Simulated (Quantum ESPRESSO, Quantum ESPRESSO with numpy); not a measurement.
## HfPbS3 (invented, perovskite type): Seebeck coefficient, 300 K against p-type doping, fitted and tested on a withheld row

System: HfPbS3 (invented, perovskite type), 1 Pb, 1 Hf and 3 S in the cell, space group Pm-3m. Cell as run: a = 4.970, b = 4.970, c = 4.970 Å, angles 90.0, 90.0, 90.0°, 5 atoms. From the study “HfPbS3 (invented, perovskite type): band edges, effective masses and transport”.

Method: DFT PBE, scalar-relativistic, plane waves, SG15 norm-conserving pseudopotentials (Quantum ESPRESSO 7.5). Settings shared by all rows: cutoff 60 Ry. The valence top is 3-fold degenerate, so holes have several branches whose masses depend on direction. Spin–orbit coupling, left out here, would split a branch off, which lowers the hole density of states and the p-type Seebeck coefficient. At 300 K and 1e18 cm⁻³ the electrons give a Lorenz number of 3.37e-8 V²/K², against 1.86e-8 for one parabolic band: non-parabolic or further bands raise it, and so does an edge that the interpolation resolves poorly, so the value is rough. Semilocal functionals usually give gaps that are too small, and light masses that are too light along with them. Spin–orbit coupling is left out, which can shift and split bands of the heavier elements.

Mean of the diagonal.

Computed values, one withheld:

```
p-type doping (cm⁻³)  Seebeck coefficient, 300 K (μV/K)
            1.000e17                              870.1
            1.000e18                              671.7
            3.000e18                                  ?
            1.000e19                              473.3
            3.000e19                              378.7
            1.000e20                              275.1
            3.000e20                              181.6
            1.000e21                               88.3
```

Q: Fit the rows given and predict the Seebeck coefficient, 300 K at p-type doping = 3.000e18 cm⁻³.

**Law.** For a non-degenerate semiconductor the Seebeck coefficient moves by (k/e) ln 10 = 198 μV/K for each decade of carriers, a straight line in log10 n. Only rows with |S| over 200 μV/K (a picked bound, near the onset of degeneracy) and past any maximum of |S| are used. In symbols, S = c0 + c1 log10 n, with Seebeck coefficient, 300 K in μV/K.

**Fit.** Least squares on 5 rows: the means are 18.6954 for log10 n and 533.78 for the value; the sums about the means are Sxx = 5.76362 and Sxy = -1143.21. So c1 = Sxy/Sxx = -198.35 and c0 = 533.78 − c1 × 18.6954 = 4242.01.

```
p-type doping (cm⁻³)  log10 n  computed     fit  computed − fit
            1.000e17       17     870.1  870.06            0.04
            1.000e18       18     671.7  671.71           -0.01
            1.000e19       19     473.3  473.36           -0.06
            3.000e19   19.477     378.7  378.75           -0.05
            1.000e20       20     275.1  275.01            0.09
```

The slope is -198 μV/K a decade, 100 % of the non-degenerate 198.

**Prediction.** At p-type doping = 3.000e18 cm⁻³, log10 n = 18.477, so the law predicts 577.10 μV/K. The computed value is 577.0 μV/K, 0.10 below the prediction (under 0.1 % of it). The row lies between fitted rows, so this is an interpolation. The miss is 1.7 times the rms residual of the fit, 0.06.

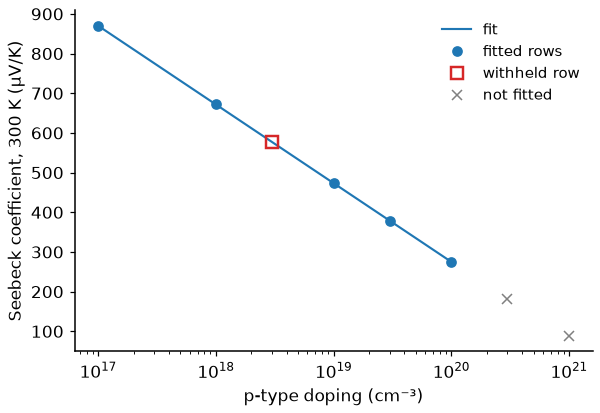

The rows, the fitted law and the withheld row.

Wall times in the study that this comes from, which may hold more runs than are used here (Quantum ESPRESSO's pw.x, PBE, HfPbS3, 5 atoms, cutoff 60 Ry), all on 4 MPI ranks of Intel Xeon Platinum 8259CL at 2.50GHz (Skylake/Cascade Lake), shared host:

| run | k-mesh | dense mesh | runs | wall time |
| --- | --- | --- | --- | --- |
| SCF | 4×4×4 | – | 1 | 15 s |
| cell relaxation | 6×6×6 | – | 1 | 2.8 min |
| SCF | 6×6×6 | – | 1 | 30 s |
| states at fixed density | 10×10×10 | 10×10×10 | 1 | 64 s |
| bands at fixed density | – | – | 4 | 22 s to 4.5 min each |

Each time is that of one step. Some steps read the files of earlier runs, which need not all be listed here.

[Launcher and loader lines and one remark on files are left out of these logs.]

[Logs are printed without paths, hosts, clocks, repeated set-up lines and the standing remarks that a program may print on its own settings, such as how far it seeks lower states.]

[Hosts, paths, dates, database ids (printed as entryN), source tags and the programs' standing remarks are cut or masked in the printed files.]
